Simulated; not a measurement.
# A small benchmark: atomisation enthalpy at 298 K

8 molecules with nitrogen; the atomisation enthalpy at 298 K in kJ/mol, computed less measured. Shapes, held fixed at every level: PBE0-D4/def2-TZVP. Flexible molecules stand in one conformer, not always the lowest. Thermal terms are harmonic and unscaled (PBE0-D4/def2-TZVP); the spin-orbit lowering of the free atoms is taken from their spectra. Programs: an electronic-structure code. Measured values: Active Thermochemical Tables, CRC Handbook of Chemistry and Physics, NIST-JANAF tables.

Levels: A = HF/def2-SVP; B = PBE-D4/def2-TZVPP; C = r2SCAN-D4/def2-TZVPP.

| molecule | from tabulated heats | A | B | C |
| --- | --- | --- | --- | --- |
| N2 (nitrogen) | 945 | -483 | +62 | -37 |
| HCN (hydrogen cyanide) | 1278 | -472 | +54 | -23 |
| NOF (nitrosyl fluoride) | 867 | -655 | +162 | +38 |
| CH4N2O (urea) | 3029 | -1093 | +129 | -8 |
| C2H8N2 (1,2-dimethylhydrazine) | 4030 | -1278 | +101 | -25 |
| C3H9N (isopropylamine) | 4669 | -1247 | +82 | -10 |
| C4H7NO (2-methyloxazoline) | 5246 | -1528 | +179 | +9 |
| C4H11N (tert-butylamine) | 5859 | -1537 | +99 | -11 |

**Question.** Which level does best on this set, which worst, and which err to one side?

**Answer.** 
```
               level          kind  mean error  mean absolute error  worst case
         HF/def2-SVP  Hartree–Fock     -1036.6               1036.6      C4H11N
   PBE-D4/def2-TZVPP           GGA      +108.5                108.5      C4H7NO
r2SCAN-D4/def2-TZVPP      meta-GGA        -8.4                 20.1         NOF
```

On this set r2SCAN-D4/def2-TZVPP has the smallest mean absolute error and HF/def2-SVP the largest. HF/def2-SVP is too low in 8 of 8; PBE-D4/def2-TZVPP is too high in 8 of 8; r2SCAN-D4/def2-TZVPP is too low in 6 of 8. Heats of the atoms come from ATcT where it has them. The levels differ in basis as well as in method. The tabulated values of NOF, CH4N2O are in doubt (older tables, estimates, or at odds with other calculations) and kept here. Over the 6 molecules whose values aren't doubted the mean absolute errors are A 1090.8; B 96.2; C 19.2. For HF/def2-SVP the error tends to grow with the atomisation enthalpy. Hartree–Fock lacks correlation and underbinds. The set is small.

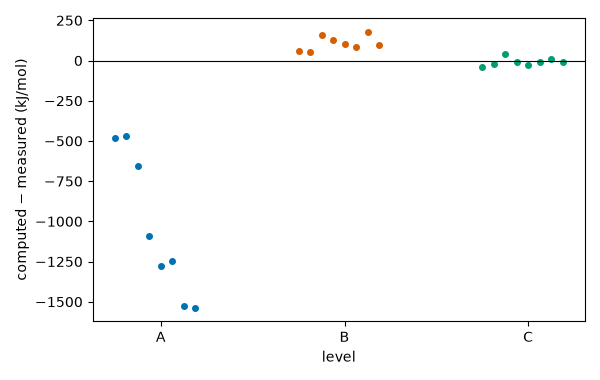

Errors of each level, one point a molecule.

Run times: 32 timed runs behind this (inputs of 2 to 16 atoms) took 0.25 s to 5.1 min of wall time each (median 2.4 s), on 2 to 4 threads of various AMD EPYC, Arm Neoverse and Intel Xeon processors (where recorded). For example: PBE-D4/def2-TZVPP single point (8 runs), 0.35 to 4.4 s each; r2SCAN-D4/def2-TZVPP single point (8 runs), 0.6 to 6.5 s each; PBE0-D4/def2-TZVP vibrational analysis (8 runs), 2.1 s to 5.1 min each. This isn't a like-for-like benchmark. Some hosts were shared with other jobs. The program was a development build.
